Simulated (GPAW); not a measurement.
# 1T-MgBr2 monolayer: work function by functional and basis

Wanted: work functions and dipole of 1T-MgBr2 monolayer, with the cost of each level. Where a layer proves gapped, the work function hangs on where the smearing puts the Fermi level, and the band edges take its place.

Main program and level: GPAW 26.7.0; GPAW, PAW setups; layer in a repeated cell with vacuum, relaxation of atoms and in-plane cell, in the first sound run; inputs show where later runs differ.

## Step 1: Set-up

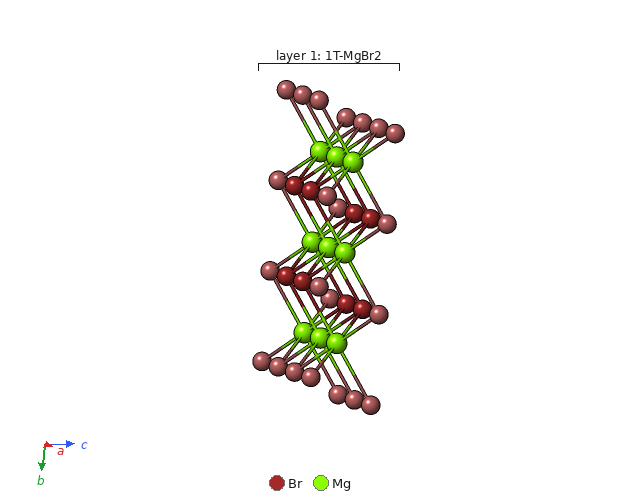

Start, viewed from the side, with the c axis across the page; bromine red, magnesium green. 2×2×1 cells are drawn. Some periodic images of atoms are drawn too.

The cell holds 3 atoms: 2 Br and 1 Mg. Its edges and angles: a = 3.880 Å, b = 3.880 Å, c = 16.476 Å, α = 90.0°, β = 90.0°, γ = 120.0°. Vacuum lies along c.

## Step 2: Relaxation

Forces are removed first; all later runs use this geometry.

run.py reads:

```python
import json
import numpy as np
from ase import Atoms
from ase.filters import FrechetCellFilter
from ase.optimize import BFGS
from gpaw import GPAW, PW

slab = Atoms(
    ['Br', 'Mg', 'Br'],
    positions=[
        [1.94000, 1.12006, 7.00000],
        [0.00000, 0.00000, 8.23811],
        [-0.00000, 2.24012, 9.47621]],
    cell=[[3.88, 0.0, 0.0], [-1.94, 3.36018, 0.0], [0.0, 0.0, 16.4762]],
    pbc=[True, True, True])

slab.calc = GPAW(mode=PW(600), xc='PBE', kpts={'size': (9, 9, 1), 'gamma': True},
                 occupations={'name': 'fermi-dirac', 'width': 0.05}, nbands='200%',
                 convergence={'density': 1e-05}, maxiter=200,
                 symmetry={'tolerance': 1e-3}, txt='slab.txt')
result = {}
# The in-plane cell is free; stress needs a cell that repeats along all three vectors
path = []
opt = BFGS(FrechetCellFilter(slab, mask=[1, 1, 0, 0, 0, 1]), maxstep=0.2)
opt.attach(lambda: path.append((slab.get_potential_energy(), slab.positions.tolist(), slab.get_forces().tolist())))
result['relaxed'] = bool(opt.run(fmax=0.02, steps=45))
result['path'] = path
result['cell'] = slab.cell.tolist()
print('in-plane lattice', slab.cell.cellpar().round(4)[[0, 1, 5]])
energy = slab.get_potential_energy()
fermi = slab.calc.get_fermi_level()
v = slab.calc.get_electrostatic_potential().mean((0, 1)) - fermi
n = slab.calc.get_pseudo_density().mean((0, 1))
L = slab.cell[2, 2]
z = np.arange(len(v)) * L / len(v)
low, high = slab.positions[:, 2].min(), slab.positions[:, 2].max()
below, above = np.interp([low - 4.8, high + 4.8], z, v)
slopes = [np.interp(x, z, np.gradient(v, z)) for x in (low - 4.8, high + 4.8)]
eps = np.array([[slab.calc.get_eigenvalues(k, s) for k in range(len(slab.calc.get_ibz_k_points()))]
                for s in range(slab.calc.get_number_of_spins())]) - fermi
top, bottom = eps[eps < 0].max(), eps[eps > 0].min()
dipole = slab.get_dipole_moment()[2]
print(f'energy {energy:.4f} eV, Fermi level {fermi:.4f} eV, dipole {dipole:.5f} e A')
print(f'potential 4.8 A off the faces, from the Fermi level: lower {below:.4f} eV, upper {above:.4f} eV')
print(f'slope of the potential there: lower {slopes[0]:.5f}, upper {slopes[1]:.5f} eV/A')
print(f'nearest levels on the mesh: {top:.4f} and {bottom:.4f} eV')
print('magnetic moment', round(slab.get_magnetic_moment(), 3))
result.update(energy=energy, fermi=fermi, dipole=dipole, below=below, above=above, slopes=slopes, edges=[top, bottom],
              z=z.tolist(), v=v.tolist(), n=n.tolist(), positions=slab.positions.tolist(),
              forces=slab.get_forces(apply_constraint=False).tolist(), moments=slab.get_magnetic_moments().tolist())
json.dump(result, open('result.json', 'w'))
```

Launch:

```
> OMP_NUM_THREADS=1 OPENBLAS_NUM_THREADS=1 python run.py
```

What it wrote:

```text
Step          Energy          fmax
BFGS:    0       -8.915502        1.882427
BFGS:    1       -9.039526        1.576785
BFGS:    2       -9.332455        0.433813
BFGS:    3       -9.349674        0.240445
BFGS:    4       -9.354517        0.291036
BFGS:    5       -9.361466        0.316121
BFGS:    6       -9.373364        0.286392
BFGS:    7       -9.384392        0.171692
BFGS:    8       -9.389785        0.071714
BFGS:    9       -9.390678        0.009255
in-plane lattice [  3.8781   3.8781 120.    ]
energy -9.3907 eV, Fermi level -2.2367 eV, dipole 0.00008 e A
potential 4.8 A off the faces, from the Fermi level: lower 5.3712 eV, upper 5.3709 eV
slope of the potential there: lower 0.00007, upper 0.00011 eV/A
nearest levels on the mesh: -2.0454 and 2.7312 eV
magnetic moment 0.0
```

The job ended after 6 min (1 thread of Arm Neoverse V2, shared host; peak memory 0.33 GiB).

This step gave:

```
dipole along the normal                    : 8.35e-5 e·Å
levels nearest the Fermi level on the mesh : -2.045, 2.731 eV from the Fermi level
```

Electrostatic potential energy of an electron (without an applied field's), less the Fermi level, planar mean against z:

```csv
z (Å),"electrostatic potential energy of an electron (without an applied field's), less the Fermi level, planar mean (eV)"
0,5.37
1,5.37
2,5.37
3,5.37
4,5.36
5,5.20
6,1.15
7,-8.98
8,-4.77
9,-2.61
10,-8.28
11,4.56
12,5.34
13,5.37
14,5.37
15,5.37
16,5.37
```

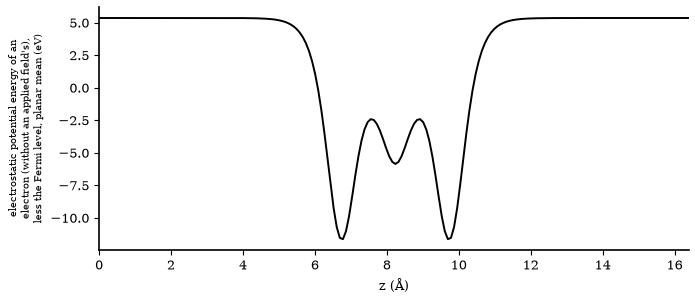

Electrostatic potential energy of an electron (without an applied field's), less the Fermi level, planar mean, plotted against z.

The pseudo valence density, planar mean oscillates, so the rows of the table below give means over windows of 2 Å about each position, cut where the curve ends. Its maxima inside the range that stand out by 2 % of the span (Å: e/Å³): 7.0: 0.339, 8.2: 1.09, 9.4: 0.339. Its minima: 7.6: 0.238, 8.9: 0.238.

Table of pseudo valence density, planar mean by z; means over each step:

```csv
z (Å),"pseudo valence density, planar mean (e/Å³)"
2,2.8e-6
4,0.00161
6,0.181
8,0.482
10,0.249
12,0.00739
14,1.3e-5
```

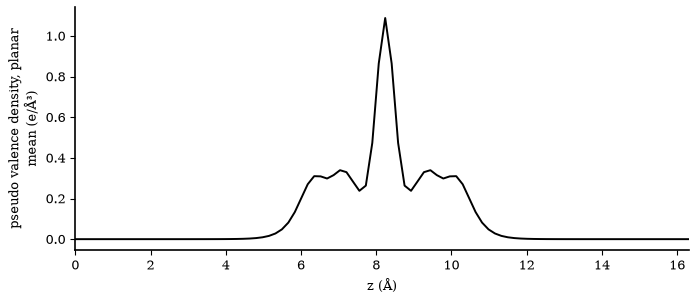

Pseudo valence density, planar mean against z.

The relaxation lowered the energy of the cell by 0.475 eV (energies extrapolated to zero smearing; the optimiser's log prints free energies). The largest force left on a free atom is 0.0093 eV/Å.

## Step 3: Plane waves, PBE

The work function is the vacuum plateau of the electrostatic potential less the Fermi level; a dipole layer lets the two faces have plateaus of their own.

This step: GPAW, PAW setups; slab in vacuum (GPAW 26.7.0).

The cell differs from the one that the last finished run ended in (c 16.476 → 17.020 Å).

Edit run.py of step 2 so:

```diff
@@ -3,4 +3,2 @@
 from ase import Atoms
-from ase.filters import FrechetCellFilter
-from ase.optimize import BFGS
 from gpaw import GPAW, PW
@@ -10,21 +8,14 @@
     positions=[
-        [1.94000, 1.12006, 7.00000],
-        [0.00000, 0.00000, 8.23811],
-        [-0.00000, 2.24012, 9.47621]],
-    cell=[[3.88, 0.0, 0.0], [-1.94, 3.36018, 0.0], [0.0, 0.0, 16.4762]],
-    pbc=[True, True, True])
+        [1.93905, 1.11951, 7.00000],
+        [0.00000, -0.00000, 8.50980],
+        [-0.00000, 2.23902, 10.01960]],
+    cell=[[3.8781, 0.0, 0.0], [-1.93905, 3.35854, 0.0], [0.0, 0.0, 17.0196]],
+    pbc=[True, True, False])
 
-slab.calc = GPAW(mode=PW(600), xc='PBE', kpts={'size': (9, 9, 1), 'gamma': True},
+slab.calc = GPAW(mode=PW(400), xc='PBE', kpts={'size': (9, 9, 1), 'gamma': True},
                  occupations={'name': 'fermi-dirac', 'width': 0.05}, nbands='200%',
                  convergence={'density': 1e-05}, maxiter=200,
+                 poissonsolver={'dipolelayer': 'xy'},
                  symmetry={'tolerance': 1e-3}, txt='slab.txt')
 result = {}
-# The in-plane cell is free; stress needs a cell that repeats along all three vectors
-path = []
-opt = BFGS(FrechetCellFilter(slab, mask=[1, 1, 0, 0, 0, 1]), maxstep=0.2)
-opt.attach(lambda: path.append((slab.get_potential_energy(), slab.positions.tolist(), slab.get_forces().tolist())))
-result['relaxed'] = bool(opt.run(fmax=0.02, steps=45))
-result['path'] = path
-result['cell'] = slab.cell.tolist()
-print('in-plane lattice', slab.cell.cellpar().round(4)[[0, 1, 5]])
 energy = slab.get_potential_energy()
```

What it wrote:

```text
energy -9.3315 eV, Fermi level -1.9116 eV, dipole -0.00003 e A
potential 4.8 A off the faces, from the Fermi level: lower 4.9460 eV, upper 4.9460 eV
slope of the potential there: lower -0.00001, upper 0.00001 eV/A
nearest levels on the mesh: -2.4704 and 2.3057 eV
magnetic moment 0.0
```

Run time: 21 s. Hardware: 1 thread; peak memory 0.18 GiB.

This step gave:

* dipole along the normal: -2.54e-5 e·Å
* levels nearest the Fermi level on the mesh: -2.470, 2.306 eV from the Fermi level
* upper work function: 4.946 eV
* lower work function: 4.946 eV
* upper ionisation energy: 7.416 eV

Electrostatic potential energy of an electron (without an applied field's), less the Fermi level, planar mean against z:

```csv
z (Å),"electrostatic potential energy of an electron (without an applied field's), less the Fermi level, planar mean (eV)"
0,4.95
1,4.95
2,4.95
3,4.95
4,4.94
5,4.87
6,3.12
7,-12.0
8,-3.25
9,-3.36
10,-12.1
11,3.00
12,4.87
13,4.94
14,4.95
15,4.95
16,4.95
```

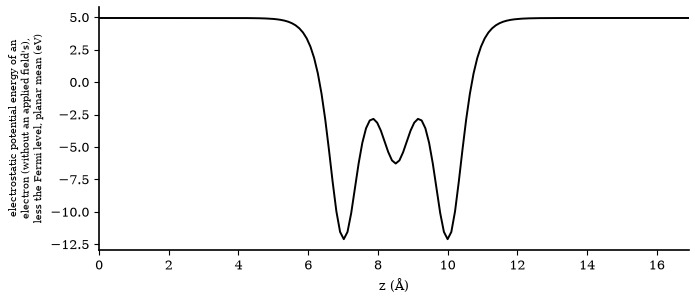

Electrostatic potential energy of an electron (without an applied field's), less the Fermi level, planar mean, plotted against z.

The pseudo valence density, planar mean oscillates, so the rows of the table below give means over windows of 1 Å about each position, cut where the curve ends. Its maxima inside the range that stand out by 2 % of the span (Å: e/Å³): 7.4: 0.335, 8.5: 1.09, 9.6: 0.335. Its minima: 7.9: 0.234, 9.1: 0.234.

Pseudo valence density, planar mean against z; means over each step:

```csv
z (Å),"pseudo valence density, planar mean (e/Å³)"
3,1.1e-5
4,2.7e-4
5,0.00658
6,0.123
7,0.311
8,0.472
9,0.484
10,0.311
11,0.128
12,0.00690
13,2.9e-4
14,1.2e-5
```

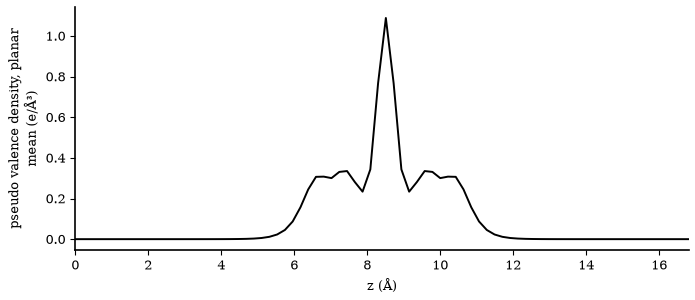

Pseudo valence density, planar mean, plotted against z.

The layer is gapped, so the Fermi level lies somewhere inside the gap, set by smearing and numerics, and these work functions are no property of the material; the band edges below the vacuum level are. The potential is flat to 1.4e-5 eV/Å where it is read, so the vacuum is wide enough.

## Step 4: Self-consistent run: xc = "vdW-DF2"

The same geometry under vdW-DF2, to see how far the functional moves the levels against the vacuum (the van der Waals functionals take revPBE setups).

Edit run.py of step 3 so:

```diff
@@ -14,3 +14,3 @@
 
-slab.calc = GPAW(mode=PW(400), xc='PBE', kpts={'size': (9, 9, 1), 'gamma': True},
+slab.calc = GPAW(mode=PW(400), xc='vdW-DF2', kpts={'size': (9, 9, 1), 'gamma': True},
                  occupations={'name': 'fermi-dirac', 'width': 0.05}, nbands='200%',
```

What it wrote:

```text
energy -166.0498 eV, Fermi level -1.9674 eV, dipole -0.00003 e A
potential 4.8 A off the faces, from the Fermi level: lower 5.1019 eV, upper 5.1019 eV
slope of the potential there: lower -0.00006, upper 0.00006 eV/A
nearest levels on the mesh: -2.6323 and 1.9470 eV
magnetic moment 0.0
```

It took 31 s on 1 thread; peak memory 0.32 GiB.

This step gave:

| Quantity | Value |
| --- | --- |
| levels nearest the Fermi level on the mesh | -2.632, 1.947 eV from the Fermi level |
| upper work function | 5.102 eV |
| lower work function | 5.102 eV |
| upper ionisation energy | 7.734 eV |

Electrostatic potential energy of an electron (without an applied field's), less the Fermi level, planar mean against z:

```csv
z (Å),"electrostatic potential energy of an electron (without an applied field's), less the Fermi level, planar mean (eV)"
0,5.10
2,5.10
4,5.10
6,3.14
8,-3.53
10,-12.2
12,5.01
14,5.10
16,5.10
```

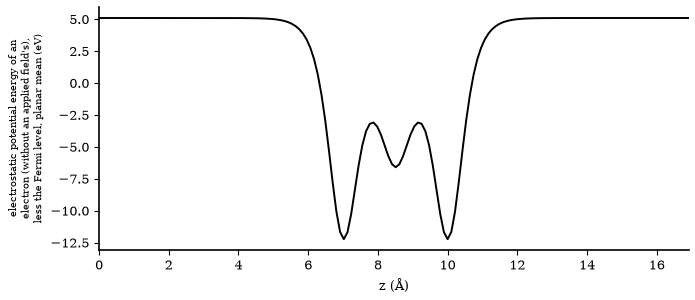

Electrostatic potential energy of an electron (without an applied field's), less the Fermi level, planar mean, plotted against z.

The pseudo valence density, planar mean oscillates, so the rows of the table below give means over windows of 1 Å about each position, cut where the curve ends. Its maxima inside the range that stand out by 2 % of the span (Å: e/Å³): 7.4: 0.336, 8.5: 1.09, 9.6: 0.336. Its minima: 7.9: 0.233, 9.1: 0.233.

The pseudo valence density, planar mean by z; means over each step:

```csv
z (Å),"pseudo valence density, planar mean (e/Å³)"
3,1.5e-5
4,3.3e-4
5,0.00715
6,0.123
7,0.311
8,0.471
9,0.483
10,0.312
11,0.128
12,0.00749
13,3.5e-4
14,1.6e-5
```

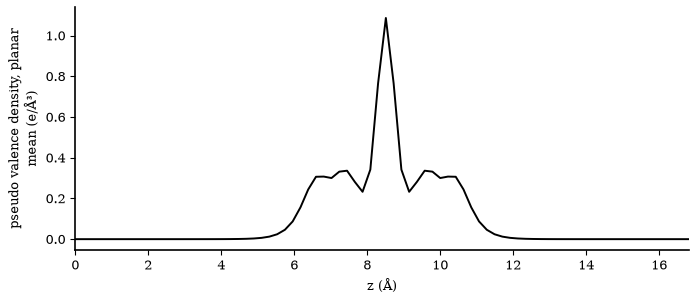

Pseudo valence density, planar mean, plotted against z.

Force by atom:

```csv
atom,x (eV/Å),y (eV/Å),z (eV/Å),size
Br1,0.000,0.000,-0.227,0.227
Mg2,0.000,0.000,0.000,0.000
Br3,0.000,0.000,0.227,0.227
```

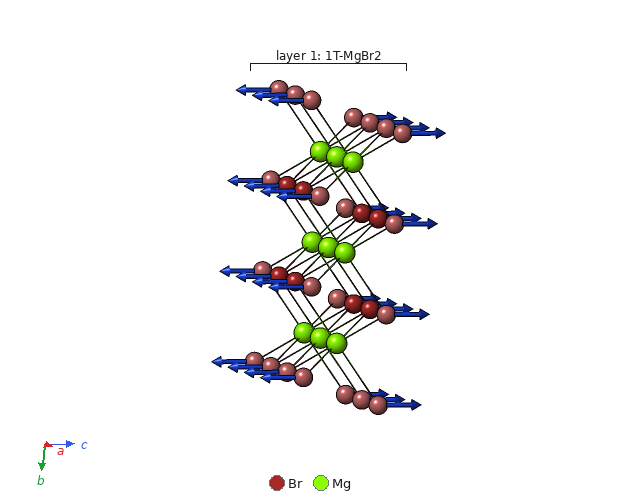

Force as arrows, the longest 0.227 eV/Å. 2×2×1 cells are drawn. Some periodic images of atoms are drawn too.

The highest filled level lies 2.63 eV under the Fermi level, so the ionisation energy from the upper face is 5.102 + 2.63 = 7.734 eV, against 7.416 eV in the base run.

## Step 5: Self-consistent run: xc = "LDA"

The same geometry under LDA, to see how far the functional moves the levels against the vacuum.

Edit run.py of step 4 so:

```diff
@@ -14,3 +14,3 @@
 
-slab.calc = GPAW(mode=PW(400), xc='vdW-DF2', kpts={'size': (9, 9, 1), 'gamma': True},
+slab.calc = GPAW(mode=PW(400), xc='LDA', kpts={'size': (9, 9, 1), 'gamma': True},
                  occupations={'name': 'fermi-dirac', 'width': 0.05}, nbands='200%',
```

What it wrote:

```text
energy -10.5101 eV, Fermi level -2.1861 eV, dipole -0.00003 e A
potential 4.8 A off the faces, from the Fermi level: lower 5.2071 eV, upper 5.2071 eV
slope of the potential there: lower -0.00001, upper 0.00001 eV/A
nearest levels on the mesh: -2.4094 and 2.1184 eV
magnetic moment 0.0
```

It took 21 s on 1 thread; peak memory 0.18 GiB.

This step gave:

```
dipole along the normal                    : -2.57e-5 e·Å
levels nearest the Fermi level on the mesh : -2.409, 2.118 eV from the Fermi level
upper work function                        : 5.207 eV
lower work function                        : 5.207 eV
upper ionisation energy                    : 7.616 eV
```

The highest filled level lies 2.41 eV under the Fermi level, so the ionisation energy from the upper face is 5.207 + 2.41 = 7.616 eV, against 7.416 eV in the base run.

## Step 6: Self-consistent run: xc = "RPBE"

The same geometry under RPBE, to see how far the functional moves the levels against the vacuum.

Edit run.py of step 5 so:

```diff
@@ -14,3 +14,3 @@
 
-slab.calc = GPAW(mode=PW(400), xc='LDA', kpts={'size': (9, 9, 1), 'gamma': True},
+slab.calc = GPAW(mode=PW(400), xc='RPBE', kpts={'size': (9, 9, 1), 'gamma': True},
                  occupations={'name': 'fermi-dirac', 'width': 0.05}, nbands='200%',
```

What it wrote:

```text
energy -8.7032 eV, Fermi level -1.8059 eV, dipole -0.00003 e A
potential 4.8 A off the faces, from the Fermi level: lower 4.8491 eV, upper 4.8491 eV
slope of the potential there: lower -0.00002, upper 0.00002 eV/A
nearest levels on the mesh: -2.5045 and 2.4243 eV
magnetic moment 0.0
```

It took 22 s on 1 thread; peak memory 0.18 GiB.

Numbers from this step:

* dipole along the normal: -2.53e-5 e·Å
* levels nearest the Fermi level on the mesh: -2.505, 2.424 eV from the Fermi level
* upper work function: 4.849 eV
* lower work function: 4.849 eV
* upper ionisation energy: 7.354 eV

Table of electrostatic potential energy of an electron (without an applied field's), less the Fermi level, planar mean by z:

```csv
z (Å),"electrostatic potential energy of an electron (without an applied field's), less the Fermi level, planar mean (eV)"
0,4.85
2,4.85
4,4.85
6,3.02
8,-3.40
10,-12.2
12,4.77
14,4.85
16,4.85
```

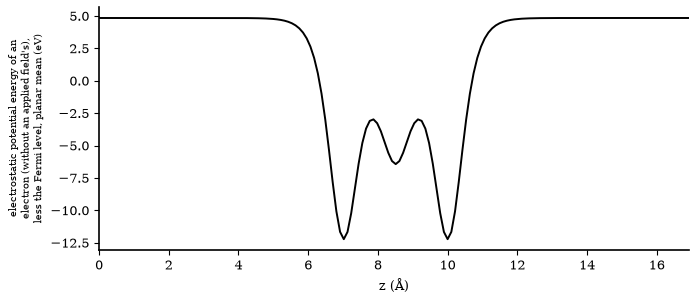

Electrostatic potential energy of an electron (without an applied field's), less the Fermi level, planar mean against z.

The highest filled level lies 2.50 eV under the Fermi level, so the ionisation energy from the upper face is 4.849 + 2.50 = 7.354 eV, against 7.416 eV in the base run.

## Step 7: OptPBE vdW: xc = "optPBE-vdW"

The same geometry under optPBE-vdW, to see how far the functional moves the levels against the vacuum (the van der Waals functionals take revPBE setups).

Edit run.py of step 6 so:

```diff
@@ -14,3 +14,3 @@
 
-slab.calc = GPAW(mode=PW(400), xc='RPBE', kpts={'size': (9, 9, 1), 'gamma': True},
+slab.calc = GPAW(mode=PW(400), xc='optPBE-vdW', kpts={'size': (9, 9, 1), 'gamma': True},
                  occupations={'name': 'fermi-dirac', 'width': 0.05}, nbands='200%',
```

What it wrote:

```text
energy -38.3576 eV, Fermi level -1.9388 eV, dipole -0.00003 e A
potential 4.8 A off the faces, from the Fermi level: lower 5.0289 eV, upper 5.0289 eV
slope of the potential there: lower -0.00003, upper 0.00003 eV/A
nearest levels on the mesh: -2.5944 and 2.1907 eV
magnetic moment 0.0
```

The job ended after 31 s (1 thread; peak memory 0.32 GiB).

Numbers from this step:

* dipole along the normal: -2.54e-5 e·Å
* levels nearest the Fermi level on the mesh: -2.594, 2.191 eV from the Fermi level
* upper work function: 5.029 eV
* lower work function: 5.029 eV
* upper ionisation energy: 7.623 eV

Electrostatic potential energy of an electron (without an applied field's), less the Fermi level, planar mean against z:

```csv
z (Å),"electrostatic potential energy of an electron (without an applied field's), less the Fermi level, planar mean (eV)"
0,5.03
1,5.03
2,5.03
3,5.03
4,5.02
5,4.94
6,3.13
7,-12.1
8,-3.41
9,-3.52
10,-12.2
11,3.01
12,4.94
13,5.02
14,5.03
15,5.03
16,5.03
```

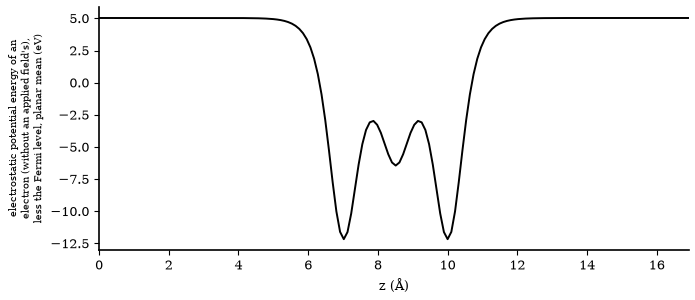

Electrostatic potential energy of an electron (without an applied field's), less the Fermi level, planar mean against z.

The highest filled level lies 2.59 eV under the Fermi level, so the ionisation energy from the upper face is 5.029 + 2.59 = 7.623 eV, against 7.416 eV in the base run.

## Step 8: Self-consistent run: xc = "revPBE"

The same geometry under revPBE, to see how far the functional moves the levels against the vacuum.

Edit run.py of step 7 so:

```diff
@@ -14,3 +14,3 @@
 
-slab.calc = GPAW(mode=PW(400), xc='optPBE-vdW', kpts={'size': (9, 9, 1), 'gamma': True},
+slab.calc = GPAW(mode=PW(400), xc='revPBE', kpts={'size': (9, 9, 1), 'gamma': True},
                  occupations={'name': 'fermi-dirac', 'width': 0.05}, nbands='200%',
```

What it wrote:

```text
energy -8.7445 eV, Fermi level -1.8106 eV, dipole -0.00003 e A
potential 4.8 A off the faces, from the Fermi level: lower 4.8443 eV, upper 4.8443 eV
slope of the potential there: lower -0.00002, upper 0.00002 eV/A
nearest levels on the mesh: -2.5007 and 2.4274 eV
magnetic moment 0.0
```

Elapsed: 22 s, on 1 thread; peak memory 0.19 GiB.

Numbers from this step:

```yaml
levels_nearest_the_fermi_level_on_the_mesh: -2.501, 2.427 eV from the Fermi level
upper_work_function: 4.844 eV
lower_work_function: 4.844 eV
upper_ionisation_energy: 7.345 eV
```

The highest filled level lies 2.50 eV under the Fermi level, so the ionisation energy from the upper face is 4.844 + 2.50 = 7.345 eV, against 7.416 eV in the base run.

(Continued in part 2 of 2.)

[Logs are printed without paths, hosts, clocks, repeated set-up lines and the standing remarks that a program may print on its own settings, such as how far it seeks lower states.]

[Hosts, paths, dates, database ids (printed as entryN), source tags and the programs' standing remarks are cut or masked in the printed files.]
